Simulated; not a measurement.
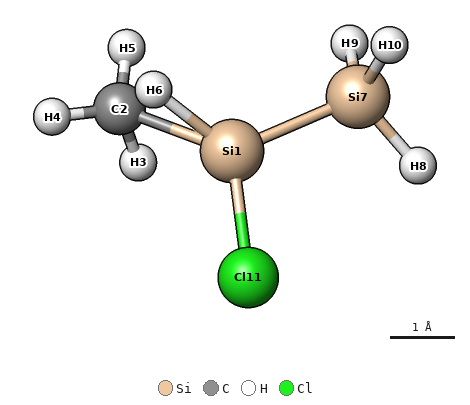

Figure 1. The structure as given in the input (ball-and-stick view, seen at a tilt; atoms are numbered from 1 in the order of the input). Bond lengths as drawn: Cl–Si 2.13 Å, C–H 1.11 Å, C–Si 2.07 Å, H–Si 1.46 to 1.66 Å and Si–Si 2.22 Å.

**CH$_{7}$ClSi$_{2}$: geometry relaxation (part 1 of 2)**

System: CH$_{7}$ClSi$_{2}$.
Method: RKS B3LYP/def2-SVP.

The input holds or restrains some coordinates. It belongs to a series of runs on one base structure; here: pulled along the bonds that form and break, towards end B. Figures and captions count atoms from 1; the log counts them from 0 in places.

Input
```yaml
crystal:
  periodic: [false, false, false]
  atoms:
    - { symbol: Si, position_ang: [0.0, 0.0, 0.0] }
    - { symbol: C, position_ang: [1.1598, 0.0, 1.7145] }
    - { symbol: H, position_ang: [0.1602, -0.3092, 2.085] }
    - { symbol: H, position_ang: [1.9274, -0.7111, 2.085] }
    - { symbol: H, position_ang: [1.3918, 1.0203, 2.085] }
    - { symbol: H, position_ang: [1.6388, 0.0, 0.265] }
    - { symbol: Si, position_ang: [-1.0456, 1.8115, -0.7393] }
    - { symbol: H, position_ang: [-2.4302, 1.478, -1.0607] }
    - { symbol: H, position_ang: [-1.0215, 2.8436, 0.2931] }
    - { symbol: H, position_ang: [-0.3743, 2.3069, -1.9374] }
    - { symbol: Cl, position_ang: [-1.0032, -1.7381, -0.7093] }
basis:
  gaussian: { orbitals: def2-SVP }
hamiltonian:
  xc: b3lyp
relax:
  f_tol: 0.15
  max_steps: 25
  restrain:
    - { distance: [1, 5], at: 1.11, k: 30.0 }
    - { distance: [0, 1], at: 3.07, k: 30.0 }
    - { distance: [0, 5], at: 2.66, k: 30.0 }
```

Hardware: 2 threads of Arm Neoverse N1, 98 GiB of memory available, shared host.

Launched with:
```bash
dft run input.yaml --threads 2 --pin off --max-ram 3072MiB --backend cpu --events-out ev --progress --plain --runs-dir out
```

Output
```
The last accepted step is kept in [file] (removed where the run ends without a failure and the disk answers)
Engine: dft, aarch64-unknown-linux-gnu
Functional definition: B3LYP
  parameter a0 = 0.2
  parameter ax = 0.72
  parameter ac = 0.81
  exchange = (1 - a0 - ax)*slater_x + ax*b88_x + a0*exact_x
  correlation = (1 - ac)*vwn_rpa_c + ac*lyp_c
1068 factors; integrals over basis functions are off by at most 4.4e-4 eV
mean field evaluation 1: about -29411.5827 eV, gradient 4.8e1 eV
mean field evaluation 2: about -29400.6577 eV, gradient 7.1e1 eV
mean field evaluation 4: about -29417.6883 eV, gradient 5.0e0 eV
mean field evaluation 8: about -29417.7950 eV, gradient 2.2e-1 eV
mean field evaluation 16: about -29417.7952 eV, gradient 5.0e-5 eV
mean field -29417.79519994 eV, -1081.0840334999 hartree, gradient 5.0e-5 eV, S^2 0.000000; 0 other end points of the search recorded, 0 dependent functions left out
the calculation of the forces begins
reference -29417.79548341 eV, -1081.0840439174 hartree; 29, 29 occupied and 74, 74 virtual orbitals, 1068 factors
relax step   1: F+E_penalty+E_count = -29417.79519994 eV  Δ(F+E_penalty+E_count) = +0.000e0 eV  max|allowed force component| = 3.271e0 eV/Å  E_restraint = 32.60248092 eV  max|allowed force component, restraints' pulls added| = 4.315e1 eV/Å  Δτ_max = 0.0000 Å  (27 SCF iters, accepted)
  distance C 1 - H 5 = 1.5266 Å
  distance Si 0 - C 1 = 2.0699 Å
  distance Si 0 - H 5 = 1.6601 Å
these checks for a lower state are left out or cut short: starts, cluster_reference, orbital_swaps, neighbouring_geometries, increment
1068 factors; integrals over basis functions are off by at most 4.3e-4 eV
mean field -29416.86745781 eV, -1081.0499396058 hartree, gradient 6.9e-5 eV, S^2 0.000000; 0 other end points of the search recorded, 0 dependent functions left out
[... from here on the field's lines of each further geometry are left out, up to the last ...]
relax step   2: F+E_penalty+E_count = -29416.86745781 eV  Δ(F+E_penalty+E_count) = +9.277e-1 eV  max|allowed force component| = 4.276e0 eV/Å  E_restraint = 18.56322246 eV  max|allowed force component, restraints' pulls added| = 3.004e1 eV/Å  Δτ_max = 0.1949 Å  (32 SCF iters, accepted)
relax step   3: F+E_penalty+E_count = -29416.01651194 eV  Δ(F+E_penalty+E_count) = +8.509e-1 eV  max|allowed force component| = 4.006e0 eV/Å  E_restraint = 8.19234391 eV  max|allowed force component, restraints' pulls added| = 1.825e1 eV/Å  Δτ_max = 0.1949 Å  (37 SCF iters, accepted)
relax step   4: F+E_penalty+E_count = -29416.09243340 eV  Δ(F+E_penalty+E_count) = -7.592e-2 eV  max|allowed force component| = 3.825e0 eV/Å  E_restraint = 1.81152263 eV  max|allowed force component, restraints' pulls added| = 7.820e0 eV/Å  Δτ_max = 0.1948 Å  (37 SCF iters, accepted)
relax step   5: F+E_penalty+E_count = -29417.38974257 eV  Δ(F+E_penalty+E_count) = -1.297e0 eV  max|allowed force component| = 4.625e0 eV/Å  E_restraint = 0.07004712 eV  max|allowed force component, restraints' pulls added| = 3.110e0 eV/Å  Δτ_max = 0.1947 Å  (38 SCF iters, accepted)
relax step   6: F+E_penalty+E_count = -29418.78917283 eV  Δ(F+E_penalty+E_count) = -1.399e0 eV  max|allowed force component| = 3.715e0 eV/Å  E_restraint = 0.00348846 eV  max|allowed force component, restraints' pulls added| = 3.995e0 eV/Å  Δτ_max = 0.1951 Å  (34 SCF iters, accepted)
relax step   7: F+E_penalty+E_count = -29419.69534860 eV  Δ(F+E_penalty+E_count) = -9.062e-1 eV  max|allowed force component| = 1.773e0 eV/Å  E_restraint = 0.02924584 eV  max|allowed force component, restraints' pulls added| = 2.316e0 eV/Å  Δτ_max = 0.1948 Å  (31 SCF iters, accepted)
relax step   8: F+E_penalty+E_count = -29420.24139180 eV  Δ(F+E_penalty+E_count) = -5.460e-1 eV  max|allowed force component| = 8.274e-1 eV/Å  E_restraint = 0.05321065 eV  max|allowed force component, restraints' pulls added| = 1.808e0 eV/Å  Δτ_max = 0.1997 Å  (29 SCF iters, accepted)
relax step   9: F+E_penalty+E_count = -29420.29665170 eV  Δ(F+E_penalty+E_count) = -5.526e-2 eV  max|allowed force component| = 2.455e0 eV/Å  E_restraint = 0.03431150 eV  max|allowed force component, restraints' pulls added| = 3.185e0 eV/Å  Δτ_max = 0.1935 Å  (29 SCF iters, accepted)
relax step  10: F+E_penalty+E_count = -29420.44696996 eV  Δ(F+E_penalty+E_count) = -1.503e-1 eV  max|allowed force component| = 7.476e-1 eV/Å  E_restraint = 0.01037613 eV  max|allowed force component, restraints' pulls added| = 1.034e0 eV/Å  Δτ_max = 0.1469 Å  (29 SCF iters, accepted)
relax step  11: F+E_penalty+E_count = -29420.51695681 eV  Δ(F+E_penalty+E_count) = -6.999e-2 eV  max|allowed force component| = 5.057e-1 eV/Å  E_restraint = 0.00537119 eV  max|allowed force component, restraints' pulls added| = 5.899e-1 eV/Å  Δτ_max = 0.2000 Å  (28 SCF iters, accepted)
relax step  12: F+E_penalty+E_count = -29420.54102674 eV  Δ(F+E_penalty+E_count) = -2.407e-2 eV  max|allowed force component| = 3.798e-1 eV/Å  E_restraint = 0.00368223 eV  max|allowed force component, restraints' pulls added| = 3.327e-1 eV/Å  Δτ_max = 0.1201 Å  (26 SCF iters, accepted)
relax step  13: F+E_penalty+E_count = -29420.56278389 eV  Δ(F+E_penalty+E_count) = -2.176e-2 eV  max|allowed force component| = 2.798e-1 eV/Å  E_restraint = 0.00328375 eV  max|allowed force component, restraints' pulls added| = 2.505e-1 eV/Å  Δτ_max = 0.1948 Å  (27 SCF iters, accepted)
relax step  14: F+E_penalty+E_count = -29420.57006875 eV  Δ(F+E_penalty+E_count) = -7.285e-3 eV  max|allowed force component| = 2.492e-1 eV/Å  E_restraint = 0.00205072 eV  max|allowed force component, restraints' pulls added| = 2.037e-1 eV/Å  Δτ_max = 0.0818 Å  (26 SCF iters, accepted)
relax step  15: F+E_penalty+E_count = -29420.57388234 eV  Δ(F+E_penalty+E_count) = -3.814e-3 eV  max|allowed force component| = 3.910e-1 eV/Å  E_restraint = 0.00157429 eV  max|allowed force component, restraints' pulls added| = 3.910e-1 eV/Å  Δτ_max = 0.1274 Å  (28 SCF iters, accepted)
the calculation of the forces begins
reference -29420.58236130 eV, -1081.1864597906 hartree; 29, 29 occupied and 74, 74 virtual orbitals, 1068 factors
relax step  16: F+E_penalty+E_count = -29420.58207770 eV  Δ(F+E_penalty+E_count) = -8.195e-3 eV  max|allowed force component| = 2.154e-1 eV/Å  E_restraint = 0.00162421 eV  max|allowed force component, restraints' pulls added| = 1.451e-1 eV/Å  Δτ_max = 0.0454 Å  (25 SCF iters, accepted)
  distance C 1 - H 5 = 1.1055 Å
  distance Si 0 - C 1 = 3.0793 Å
  distance Si 0 - H 5 = 2.6589 Å
1068 factors; integrals over basis functions are off by at most 6.4e-4 eV
mean field evaluation 128: about -29420.5745 eV, gradient 4.2e-1 eV
```

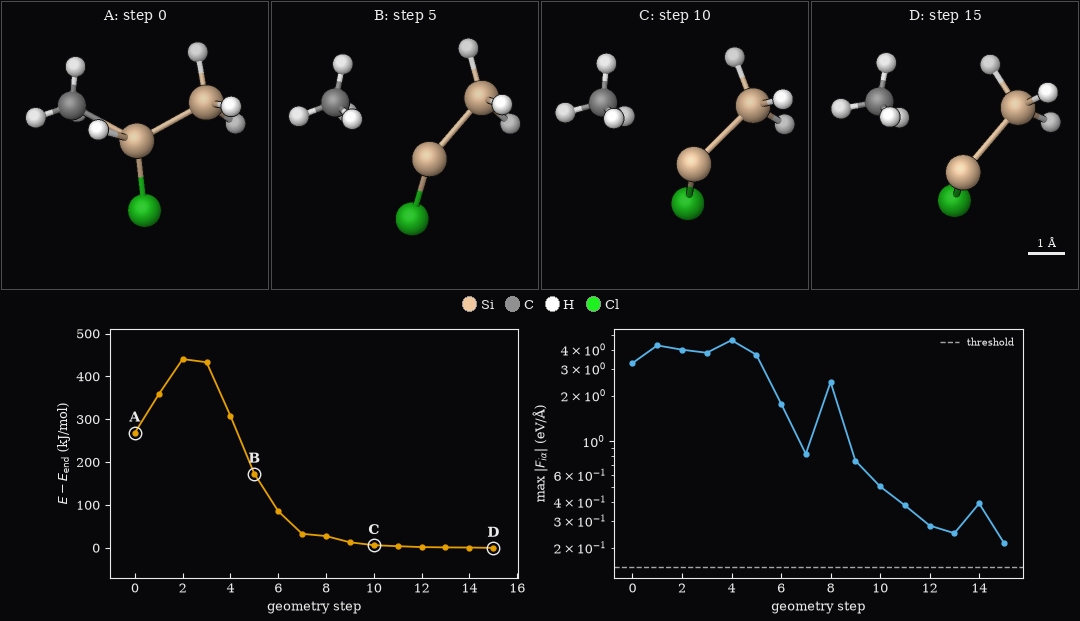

Figure 2. Frames of the restrained relaxation (ball-and-stick view, seen at a tilt) above the curves, on which the letters mark them (the first geometry is step 0 here and step 1 in the log).

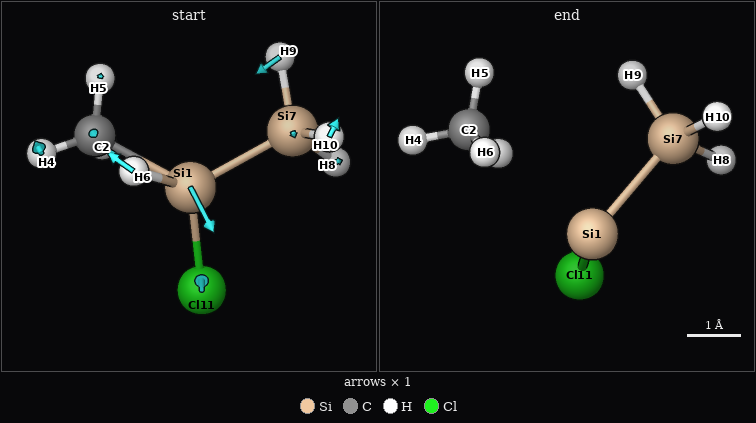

Figure 3. Before (left) and after (right) the restrained relaxation, at one scale (ball-and-stick view, seen at a tilt). The teal arrows give the displacements, at true length. Si1 moves most after the best rigid fit: 1.13 Å. Largest moves by element: Si 1.13 Å, Cl 0.66 Å, H 0.63 Å, C 0.21 Å. Among the contacts that change: Si1–C2 2.070 → 3.079 Å, Si1–H6 1.660 → 2.659 Å, C2–H6 1.527 → 1.106 Å, Si1–Si7 2.218 → 2.455 Å. New bonds form: C2–H6 (1.53 → 1.11 Å). Bonds break: Si1–C2 (2.07 → 3.08 Å), Si1–H6 (1.66 → 2.66 Å). Among the angles that change: Si7–Si1–Cl11 109.5° → 96.0°, Si1–Si7–H8 109.5° → 112.0°, H9–Si7–H10 109.4° → 107.1°. Over 15 geometry steps the energy falls by 268.9 kJ/mol. Largest force component: 3.3 eV/Å at the start, 0.22 eV/Å at the end. (Atoms are counted from 1 in the order of the input.)

```
mean field -29420.58207770 eV, -1081.1864493686 hartree, gradient 5.6e-5 eV, S^2 0.000000; 1 other end points of the search recorded, 0 dependent functions left out
the calculation of the forces begins
reference -29420.58236130 eV, -1081.1864597906 hartree; 29, 29 occupied and 74, 74 virtual orbitals, 1068 factors
Total energy: -29420.58236130 eV, -1081.1864597906 hartree
Atom 0 at     0.099245    -0.418117    -1.051398 Å, force    -0.112689    -0.026911    -0.215401 eV/Å
Atom 1 at     1.360339     0.082468     1.712903 Å, force     0.103398     0.068522     0.171989 eV/Å
Atom 2 at     0.309760    -0.210518     1.544475 Å, force     0.145056     0.025682     0.007990 eV/Å
Atom 3 at     1.802758    -0.633959     2.423925 Å, force    -0.019116     0.067583    -0.045750 eV/Å
Atom 4 at     1.382951     1.102003     2.130583 Å, force    -0.006209    -0.100866    -0.015382 eV/Å
Atom 5 at     1.961468     0.059476     0.785362 Å, force    -0.130372    -0.012304     0.090225 eV/Å
Atom 6 at    -1.076878     1.726781    -0.838841 Å, force     0.030360    -0.011734     0.025486 eV/Å
Atom 7 at    -2.542620     1.589281    -1.094058 Å, force    -0.009478    -0.008828    -0.005917 eV/Å
Atom 8 at    -0.887046     2.290544     0.537091 Å, force    -0.021909    -0.019285    -0.009515 eV/Å
Atom 9 at    -0.527222     2.730625    -1.804640 Å, force     0.023794    -0.002815    -0.001278 eV/Å
Atom 10 at    -1.479555    -1.616684    -0.264502 Å, force    -0.002837     0.020958    -0.002447 eV/Å
Dipole moment:     0.251871     0.098731     0.080792 e Å
```

Trajectory as extended XYZ (Å, eV, eV/Å), 16 frames, from step=1 to step=16
```
11
Properties=species:S:1:pos:R:3:forces:R:3 step=1 energy=-29417.79520
Si    0.0000    0.0000    0.0000    3.2711  -0.9022  -1.0574
C     1.1598    0.0000    1.7145   -2.3538  -0.0594   2.4762
H     0.1602   -0.3092    2.0850    0.9159  -0.0533   1.7191
H     1.9274   -0.7111    2.0850   -0.2517  -0.0046  -0.9177
H     1.3918    1.0203    2.0850   -0.3435  -0.2528  -0.3317
H     1.6388    0.0000    0.2650   -1.2939  -0.1440  -2.4168
Si   -1.0456    1.8115   -0.7393   -0.0179   0.5565   0.0727
H    -2.4302    1.4780   -1.0607   -0.5428  -0.2115  -0.1053
H    -1.0215    2.8436    0.2931    0.0060   0.5866   0.3972
H    -0.3743    2.3069   -1.9374    0.1757   0.3256  -0.5316
Cl   -1.0032   -1.7381   -0.7093    0.4350   0.1591   0.6953
11
Properties=species:S:1:pos:R:3:forces:R:3 step=2 energy=-29416.86746
Si   -0.1552   -0.0037   -0.1179    4.2757  -1.0167   0.6228
C     1.2159   -0.0003    1.7541   -2.8008   0.2296  -0.0999
H     0.1737   -0.3079    2.0935    1.4644   0.1425   0.4035
H     1.9352   -0.7174    2.0847    0.7520  -0.7642  -0.0173
H     1.3934    1.0232    2.0862    0.0638   0.1753  -0.0308
H     1.7284   -0.0009    0.3402   -2.5359  -0.0649  -0.3984
Si   -1.0517    1.8224   -0.7432   -0.4293   1.5040  -0.2836
H    -2.4339    1.4769   -1.0615   -0.6151  -0.1274  -0.2035
H    -1.0215    2.8475    0.2957    0.0396   0.5846   0.4100
H    -0.3732    2.3092   -1.9409    0.0968   0.5310  -0.5743
Cl   -1.0078   -1.7472   -0.7101   -0.3110  -1.1938   0.1716
```

The B3LYP/def2-SVP relaxation behind this (11 atoms in its input) took 78 s of wall time on 2 threads of Arm Neoverse N1. The machine was shared with other jobs. The program was a development build.
